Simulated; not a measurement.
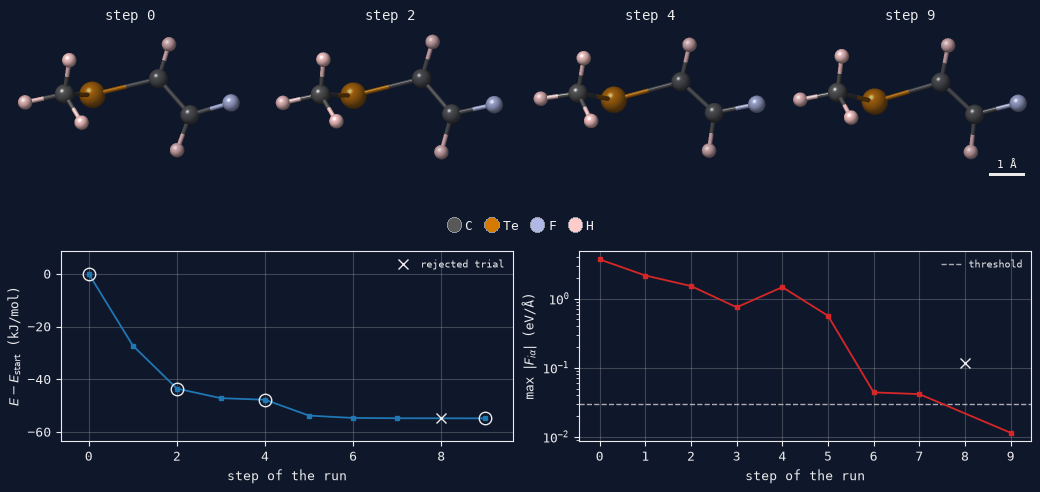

Frames of a relaxation of C3H5FTe (coarse preliminary run), marked on the history of the run. Style: ball-and-stick. Shown from a free direction.

The start comes from a force field.

All numbers below come from RKS PBE-D4/def2-SVP.

The input:
```yaml
crystal:
  periodic: [false, false, false]
  atoms:
    - {symbol: C, position_ang: [-1.651000, 0.456900, 0.589500]}
    - {symbol: Te, position_ang: [-0.220500, -0.674300, 1.584400]}
    - {symbol: C, position_ang: [0.818300, -0.901900, -0.245700]}
    - {symbol: C, position_ang: [1.850200, -0.004800, -0.595500]}
    - {symbol: F, position_ang: [2.455300, -0.177900, -1.776700]}
    - {symbol: H, position_ang: [-2.479800, 0.828000, 1.301300]}
    - {symbol: H, position_ang: [-2.137300, -0.099100, -0.225300]}
    - {symbol: H, position_ang: [-1.185100, 1.420100, 0.132300]}
    - {symbol: H, position_ang: [0.636700, -1.737200, -0.827000]}
    - {symbol: H, position_ang: [1.996300, 0.839000, 0.065500]}
basis:
  gaussian: {orbitals: def2-SVP}
hamiltonian: {xc: pbe, dispersion: d4}
relax: {f_tol: 0.03, max_steps: 200}
```

Command:
```bash
dft run in.yaml --threads 4 --pin off --events-out ev --progress --plain --max-ram 10444MiB
```

**What happens along the run?**

After 8 accepted moves (9 points after the start) the energy has fallen by 54.8 kJ/mol. The largest force component goes from 3.7 to 0.011 eV/Å. The line search rejected the trial step at point 8 of the run, counted from 0. The largest move after the best rigid fit is that of H10, 0.46 Å. Largest moves by element: H 0.46 Å, F 0.32 Å, Te 0.25 Å, C 0.23 Å. Near-neighbour distances that change, for instance: C1–Te2 2.077 → 2.182 Å, C3–H9 1.034 → 1.102 Å, C3–C4 1.411 → 1.343 Å, C1–H8 1.164 → 1.105 Å. Among the angles between lasting bonds that change: F5–C4–H10 125.4° → 112.6°, C3–C4–H10 116.3° → 125.0°, C1–Te2–C3 89.0° → 95.1°. From step 0 to 2: H atoms move most (0.18 Å), energy −43.6 kJ/mol. From step 2 to 4: H10 moves most (0.23 Å), energy −4.22 kJ/mol. From step 4 to 9: H9 moves most (0.15 Å), energy −7.07 kJ/mol.

```
step  E − E(0), kJ/mol  largest force component, eV/Å      note
   0              0.00                         3.7044          
   1            -27.24                         2.1670          
   2            -43.55                         1.5247          
   3            -47.18                         0.7506          
   4            -47.78                         1.4718          
   5            -53.81                         0.5652          
   6            -54.70                         0.0440          
   7            -54.80                         0.0415          
   8            -54.75                         0.1154  rejected
   9            -54.85                         0.0114
```

Cost: the run behind this (10 atoms in its input) needed 12 s on 4 threads of Arm Neoverse V1. The host was shared with other jobs. The program was a development build.
